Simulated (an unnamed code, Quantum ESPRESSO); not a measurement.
## MgI2 (invented, fluorite type): band edges in two programs

Wanted: the same band-edge quantities of MgI2 (invented, fluorite type) from two programs at one cell.

Method: DFT PBE, scalar-relativistic, plane waves, GBRV ultrasoft pseudopotentials, in the first sound run; inputs show where later runs differ, in Quantum ESPRESSO 7.5 and the unnamed code.

## Step 1: The starting structure

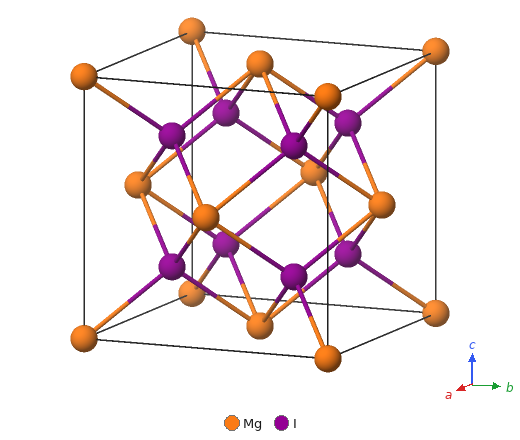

The starting structure, seen slightly off an axis (magnesium orange, iodine purple). This picture shows the conventional cell, with its axes. Some periodic images of atoms are drawn too.

## Step 2: Ground state, Quantum ESPRESSO

The self-consistent density of the unstrained cell, on which its band runs build.

Input file scf.in:

```
&control
   calculation = 'scf'
   prefix = 'x'
   outdir = './tmp'
   pseudo_dir = './pseudo'
   tprnfor = .true.
   tstress = .true.
/
&system
   ibrav = 0
   nat = 3
   ntyp = 2
   ecutwfc = 45.0
   ecutrho = 270.0
   occupations = 'fixed'
   nbnd = 14
/
&electrons
   conv_thr = 1.0d-12
   mixing_beta = 0.7
   electron_maxstep = 100
/
ATOMIC_SPECIES
 Mg     24.3050  Mg.upf
 I     126.9045  I.upf
CELL_PARAMETERS angstrom
     0.000000000    3.763821649    3.763821649
     3.763821649    0.000000000    3.763821649
     3.763821649    3.763821649    0.000000000
ATOMIC_POSITIONS crystal
 Mg     0.000000000   0.000000000   0.000000000
 I      0.250000000   0.250000000   0.250000000
 I      0.750000000   0.750000000   0.750000000
K_POINTS automatic
 8 8 8 0 0 0
```

Command:

```sh
$ OMP_NUM_THREADS=1 mpirun -n 4 pw.x -nk 4 -in scf.in > scf.out
```

The log of the run:

```text
Program PWSCF v.7.5

     This program is part of the open-source Quantum ESPRESSO suite
     for quantum simulation of materials; please cite
         "P. Giannozzi et al., J. Phys.:Condens. Matter 21 395502 (2009);
         "P. Giannozzi et al., J. Phys.:Condens. Matter 29 465901 (2017);
         "P. Giannozzi et al., J. Chem. Phys. 152 154105 (2020);
     in publications or presentations arising from this work. More details at

     Message from routine setup:
     using ibrav=0 with symmetry is DISCOURAGED, use correct ibrav instead

     G-vector sticks info
     --------------------
     sticks:   dense  smooth     PW     G-vecs:    dense   smooth      PW
     Sum        1891    1261    367                53977    29363    4645

     Using Slab Decomposition

     bravais-lattice index     =            0
     lattice parameter (alat)  =      10.0587  a.u.
     unit-cell volume          =     719.6374 (a.u.)^3
     number of atoms/cell      =            3
     number of atomic types    =            2
     number of electrons       =        24.00
     number of Kohn-Sham states=           14
     kinetic-energy cutoff     =      45.0000  Ry
     charge density cutoff     =     270.0000  Ry
     scf convergence threshold =      1.0E-12
     mixing beta               =       0.7000
     number of iterations used =            8  plain     mixing
     Exchange-correlation= SLA  PW   PBE  PBE
                           (   1   4   3   4   0   0   0)

     celldm(1)=  10.058724  celldm(2)=   0.000000  celldm(3)=   0.000000
     celldm(4)=   0.000000  celldm(5)=   0.000000  celldm(6)=   0.000000

     crystal axes: (cart. coord. in units of alat)
               a(1) = (   0.000000   0.707107   0.707107 )
               a(2) = (   0.707107   0.000000   0.707107 )
               a(3) = (   0.707107   0.707107   0.000000 )

     reciprocal axes: (cart. coord. in units 2 pi/alat)
               b(1) = ( -0.707107  0.707107  0.707107 )
               b(2) = (  0.707107 -0.707107  0.707107 )
               b(3) = (  0.707107  0.707107 -0.707107 )

     PseudoPot. # 1 for Mg read from file:
     ./pseudo/Mg.upf
     Pseudo is Ultrasoft, Zval = 10.0
     Using radial grid of  821 points,  7 beta functions with:
                l(1) =   0
                l(2) =   0
                l(3) =   0
                l(4) =   1
                l(5) =   1
                l(6) =   2
                l(7) =   2
     Q(r) pseudized with  8 coefficients,  rinner =    1.200   1.200   1.200
                                                       1.200   1.200

     PseudoPot. # 2 for I  read from file:
     ./pseudo/I.upf
     Pseudo is Ultrasoft + core correction, Zval =  7.0
     Using radial grid of  893 points,  6 beta functions with:
                l(1) =   0
                l(2) =   0
                l(3) =   1
                l(4) =   1
                l(5) =   2
                l(6) =   2
     Q(r) pseudized with  8 coefficients,  rinner =    1.500   1.500   1.500
                                                       1.500   1.500

     atomic species   valence    mass     pseudopotential
     Mg               10.00    24.30500     Mg( 1.00)
     I                 7.00   126.90450     I ( 1.00)

     48 Sym. Ops., with inversion, found

   Cartesian axes

     site n.     atom                  positions (alat units)
         1        Mg     tau(   1) = (   0.0000000   0.0000000   0.0000000  )
         2        I      tau(   2) = (   0.3535534   0.3535534   0.3535534  )
         3        I      tau(   3) = (   1.0606602   1.0606602   1.0606602  )

     number of k points=    29
                       cart. coord. in units 2pi/alat
        k(    1) = (   0.0000000   0.0000000   0.0000000), wk =   0.0039062
        k(    2) = (   0.0883883   0.0883883  -0.0883883), wk =   0.0312500
        k(    3) = (   0.1767767   0.1767767  -0.1767767), wk =   0.0312500
        k(    4) = (   0.2651650   0.2651650  -0.2651650), wk =   0.0312500
        k(    5) = (  -0.3535534  -0.3535534   0.3535534), wk =   0.0156250
        k(    6) = (   0.1767767   0.0000000   0.0000000), wk =   0.0234375
        k(    7) = (   0.2651650   0.0883883  -0.0883883), wk =   0.0937500
        k(    8) = (   0.3535534   0.1767767  -0.1767767), wk =   0.0937500
        k(    9) = (  -0.2651650  -0.4419417   0.4419417), wk =   0.0937500
        k(   10) = (  -0.1767767  -0.3535534   0.3535534), wk =   0.0937500
        k(   11) = (  -0.0883883  -0.2651650   0.2651650), wk =   0.0937500
        k(   12) = (   0.0000000  -0.1767767   0.1767767), wk =   0.0468750
        k(   13) = (   0.3535534   0.0000000   0.0000000), wk =   0.0234375
        k(   14) = (   0.4419417   0.0883883  -0.0883883), wk =   0.0937500
        k(   15) = (  -0.1767767  -0.5303301   0.5303301), wk =   0.0937500
        k(   16) = (  -0.0883883  -0.4419417   0.4419417), wk =   0.0937500
[...]
k(   22) = (   0.3535534   0.1767767   0.0000000), wk =   0.0937500
        k(   23) = (  -0.2651650  -0.4419417   0.6187184), wk =   0.1875000
        k(   24) = (  -0.1767767  -0.3535534   0.5303301), wk =   0.0937500
        k(   25) = (  -0.1767767  -0.5303301   0.7071068), wk =   0.0937500
        k(   26) = (  -0.0883883  -0.4419417   0.6187184), wk =   0.1875000
        k(   27) = (   0.0000000  -0.3535534   0.5303301), wk =   0.0937500
        k(   28) = (  -0.7071068   0.1767767  -0.0000000), wk =   0.0468750
        k(   29) = (  -0.7071068   0.3535534   0.0000000), wk =   0.0234375

     Dense  grid:    53977 G-vectors     FFT dimensions: (  54,  54,  54)

     Smooth grid:    29363 G-vectors     FFT dimensions: (  45,  45,  45)

     Check: negative core charge=   -0.000002

     Initial potential from superposition of free atoms

     starting charge      23.6996, renormalised to      24.0000
     Starting wfcs are   13 randomized atomic wfcs +    1 random wfcs

     per-process dynamical memory:    44.7 Mb

     Self-consistent Calculation

     iteration #  1     ecut=    45.00 Ry     beta= 0.70
     Davidson diagonalization with overlap
     ethr =  1.00E-02,  avg # of iterations =  4.4

     Threshold (ethr) on eigenvalues was too large:
     Diagonalizing with lowered threshold

     Davidson diagonalization with overlap
     ethr =  5.85E-04,  avg # of iterations =  1.4

     total energy              =    -256.72502254 Ry
     estimated scf accuracy    <       0.13660667 Ry

     iteration #  2     ecut=    45.00 Ry     beta= 0.70
     Davidson diagonalization with overlap
     ethr =  5.69E-04,  avg # of iterations =  2.2

     total energy              =    -256.76061149 Ry
[...]
Davidson diagonalization with overlap
     ethr =  2.19E-06,  avg # of iterations =  6.6

     total energy              =    -256.76388397 Ry
     estimated scf accuracy    <       0.00000850 Ry

     iteration #  5     ecut=    45.00 Ry     beta= 0.70
     Davidson diagonalization with overlap
     ethr =  3.54E-08,  avg # of iterations =  4.7

     total energy              =    -256.76389331 Ry
     estimated scf accuracy    <       0.00000043 Ry

     iteration #  6     ecut=    45.00 Ry     beta= 0.70
     Davidson diagonalization with overlap
     ethr =  1.78E-09,  avg # of iterations =  2.3

     total energy              =    -256.76389341 Ry
     estimated scf accuracy    <       0.00000005 Ry

     iteration #  7     ecut=    45.00 Ry     beta= 0.70
     Davidson diagonalization with overlap
     ethr =  1.90E-10,  avg # of iterations =  2.5

     total energy              =    -256.76389343 Ry
     estimated scf accuracy    <          9.3E-10 Ry

     iteration #  8     ecut=    45.00 Ry     beta= 0.70
     Davidson diagonalization with overlap
     ethr =  3.88E-12,  avg # of iterations =  4.7

     total energy              =    -256.76389343 Ry
     estimated scf accuracy    <          2.5E-11 Ry

     iteration #  9     ecut=    45.00 Ry     beta= 0.70
     Davidson diagonalization with overlap
     ethr =  1.06E-13,  avg # of iterations =  4.3

     total energy              =    -256.76389343 Ry
     estimated scf accuracy    <          1.6E-11 Ry

     iteration # 10     ecut=    45.00 Ry     beta= 0.70
     Davidson diagonalization with overlap
     ethr =  1.00E-13,  avg # of iterations =  2.0

     End of self-consistent calculation

          k = 0.0000 0.0000 0.0000 (  3695 PWs)   bands (ev):

   -73.1980 -39.9506 -39.9506 -39.9506  -8.8039  -7.2694   1.1712   1.1712
     1.1712   3.0020   3.0020   3.0020   4.6833   7.2338

          k = 0.0884 0.0884-0.0884 (  3677 PWs)   bands (ev):

   -73.1980 -39.9506 -39.9506 -39.9506  -8.7485  -7.3306   1.1379   1.1979
     1.1979   2.5533   2.8607   2.8607   5.2560   7.3611

          k = 0.1768 0.1768-0.1768 (  3660 PWs)   bands (ev):

   -73.1980 -39.9506 -39.9506 -39.9506  -8.5892  -7.5036   1.0156   1.2865
     1.2865   1.9754   2.5186   2.5186   6.0417   7.8972

          k = 0.2652 0.2652-0.2652 (  3681 PWs)   bands (ev):

   -73.1980 -39.9506 -39.9506 -39.9506  -8.3471  -7.7593   0.8259   1.4509
     1.4509   1.6711   2.1266   2.1266   6.5408   8.6399

          k =-0.3536-0.3536 0.3536 (  3648 PWs)   bands (ev):

   -73.1980 -39.9506 -39.9506 -39.9506  -8.0630  -8.0490   0.7321   1.5889
     1.6231   1.6231   1.8662   1.8662   6.7501   9.1831

          k = 0.1768 0.0000 0.0000 (  3675 PWs)   bands (ev):

   -73.1980 -39.9506 -39.9506 -39.9506  -8.7316  -7.3464   1.0283   1.0283
     1.5072   2.0478   3.0896   3.0896   5.2308   7.0867

          k = 0.2652 0.0884-0.0884 (  3667 PWs)   bands (ev):

   -73.1980 -39.9506 -39.9506 -39.9506  -8.6120  -7.4699   0.8658   0.9511
     1.4242   1.8318   2.9081   3.0239   5.6955   7.3596

          k = 0.3536 0.1768-0.1768 (  3676 PWs)   bands (ev):

   -73.1980 -39.9506 -39.9506 -39.9506  -8.4063  -7.6819   0.5806   0.9941
     1.1168   2.1306   2.5278   2.7436   6.1718   8.1648

          k =-0.2652-0.4419 0.4419 (  3676 PWs)   bands (ev):

   -73.1980 -39.9506 -39.9506 -39.9506  -8.1445  -7.9488   0.3585   1.0554
     1.1737   2.0462   2.3851   2.5570   6.5336   8.9384

          k =-0.1768-0.3536 0.3536 (  3688 PWs)   bands (ev):

   -73.1980 -39.9506 -39.9506 -39.9506  -8.2289  -7.8653   0.3576   1.1500
     1.4880   1.7533   2.0355   2.8731   6.5179   8.6705

          k =-0.0884-0.2652 0.2652 (  3667 PWs)   bands (ev):

   -73.1980 -39.9506 -39.9506 -39.9506  -8.4783  -7.6124   0.5551   1.3956
     1.5593   1.6950   1.9446   3.1389   6.1491   7.9497

          k = 0.0000-0.1768 0.1768 (  3681 PWs)   bands (ev):

   -73.1980 -39.9506 -39.9506 -39.9506  -8.6601  -7.4244   0.8522   1.3076
     1.4297   1.9770   2.4240   3.1738   5.6709   7.5327

          k = 0.3536 0.0000 0.0000 (  3655 PWs)   bands (ev):

   -73.1980 -39.9506 -39.9506 -39.9506  -8.5447  -7.5200   0.6811   0.7323
     0.7323   2.4037   3.2965   3.2965   5.4417   7.2559

          k = 0.4419 0.0884-0.0884 (  3659 PWs)   bands (ev):

   -73.1980 -39.9506 -39.9506 -39.9506  -8.4000  -7.6506   0.1262   0.6510
     0.6594   2.8977   3.1694   3.2580   5.5798   7.8238

          k =-0.1768-0.5303 0.5303 (  3659 PWs)   bands (ev):

   -73.1980 -39.9506 -39.9506 -39.9506  -8.2031  -7.8447  -0.1769   0.6457
     0.7485   2.7471   2.9838   3.3312   5.9557   8.6990

          k =-0.0884-0.4419 0.4419 (  3668 PWs)   bands (ev):

   -73.1980 -39.9506 -39.9506 -39.9506  -8.0725  -7.9858  -0.1919   0.7582
     1.0026   2.3055   2.5900   3.5817   6.2973   8.9729

          k = 0.0000-0.3536 0.3536 (  3669 PWs)   bands (ev):

[...]
k = 0.5303-0.0000 0.0000 (  3671 PWs)   bands (ev):

[...]
k =-0.0884-0.6187 0.6187 (  3664 PWs)   bands (ev):

[...]
k = 0.0000-0.5303 0.5303 (  3660 PWs)   bands (ev):

[...]
k =-0.7071 0.0000 0.0000 (  3692 PWs)   bands (ev):

[...]
k = 0.3536 0.1768 0.0000 (  3654 PWs)   bands (ev):

   -73.1980 -39.9506 -39.9506 -39.9506  -8.4752  -7.6001   0.4445   0.8987
[...]
k =-0.2652-0.4419 0.6187 (  3662 PWs)   bands (ev):

   -73.1980 -39.9506 -39.9506 -39.9506  -8.2712  -7.7969   0.0785   0.6175
[...]
k =-0.1768-0.3536 0.5303 (  3656 PWs)   bands (ev):

   -73.1980 -39.9506 -39.9506 -39.9506  -8.0361  -8.0290  -0.0581   0.5271
[...]
k =-0.1768-0.5303 0.7071 (  3683 PWs)   bands (ev):

   -73.1980 -39.9506 -39.9506 -39.9506  -8.2695  -7.7608  -0.2717   0.3646
     0.8322   2.7864   3.3991   3.5961   5.6365   8.3045

          k =-0.0884-0.4419 0.6187 (  3670 PWs)   bands (ev):

   -73.1980 -39.9506 -39.9506 -39.9506  -8.1089  -7.9174  -0.4280   0.2448
     1.1392   2.2811   3.5150   3.7555   5.9452   8.6203

          k = 0.0000-0.3536 0.5303 (  3665 PWs)   bands (ev):

   -73.1980 -39.9506 -39.9506 -39.9506  -8.0977  -7.9444  -0.3046   0.3281
     1.5483   1.7711   3.1934   3.7617   6.1590   8.5105

          k =-0.7071 0.1768-0.0000 (  3688 PWs)   bands (ev):

   -73.1980 -39.9506 -39.9506 -39.9506  -8.1767  -7.8237  -0.6168   0.2456
     0.7413   2.9120   3.6634   4.0228   5.5303   8.7275

          k =-0.7071 0.3536 0.0000 (  3676 PWs)   bands (ev):

   -73.1980 -39.9506 -39.9506 -39.9506  -8.0085  -8.0085  -0.5073   0.0751
     1.6908   1.6908   3.7696   3.9035   6.0048   8.2828

     highest occupied, lowest unoccupied level (ev):     4.0955    4.6833

!    total energy              =    -256.76389343 Ry
     estimated scf accuracy    <          3.3E-13 Ry

     The total energy is the sum of the following terms:
     one-electron contribution =    -118.90783017 Ry
     hartree contribution      =      62.96047859 Ry
     xc contribution           =    -113.70775170 Ry
     ewald contribution        =     -87.10879015 Ry

     convergence has been achieved in  10 iterations

     Forces acting on atoms (cartesian axes, Ry/au):

     atom    1 type  1   force =     0.00000000   -0.00000000   -0.00000000
     atom    2 type  2   force =    -0.00000000    0.00000000    0.00000000
     atom    3 type  2   force =     0.00000000   -0.00000000   -0.00000000

     Total force =     0.000000     Total SCF correction =     0.000000

     Computing stress (Cartesian axis) and pressure

          total   stress  (Ry/bohr**3)                   (kbar)     P=        0.04
   0.00000027   0.00000000   0.00000000            0.04        0.00        0.00
   0.00000000   0.00000027   0.00000000            0.00        0.04        0.00
   0.00000000   0.00000000   0.00000027            0.00        0.00        0.04

     Writing all to output data dir ./tmp/x.save/ :
     XML data file, charge density, pseudopotentials, collected wavefunctions

   JOB DONE.
```

Elapsed: 16 s, on 4 MPI ranks of Arm Neoverse V1, shared host; peak memory 0.13 GiB; 64 s of CPU time.

This step gave:

- free energy: -3493.4507 eV
- energy per atom: -1164.4836 eV
- volume per atom: 35.55 Å³
- pressure: 0.004 GPa
- gap on the ground-state mesh: 0.5878 eV

At this level the gap is 0.59 eV on the k-mesh of the self-consistent run, which can miss the band edges.

[end of part 1 of 4]

[Launcher and loader lines and one remark on files are left out of these logs.]

[Logs are printed without paths, hosts, clocks, repeated set-up lines and the standing remarks that a program may print on its own settings, such as how far it seeks lower states.]

[Hosts, paths, dates, database ids (printed as entryN), source tags and the programs' standing remarks are cut or masked in the printed files.]
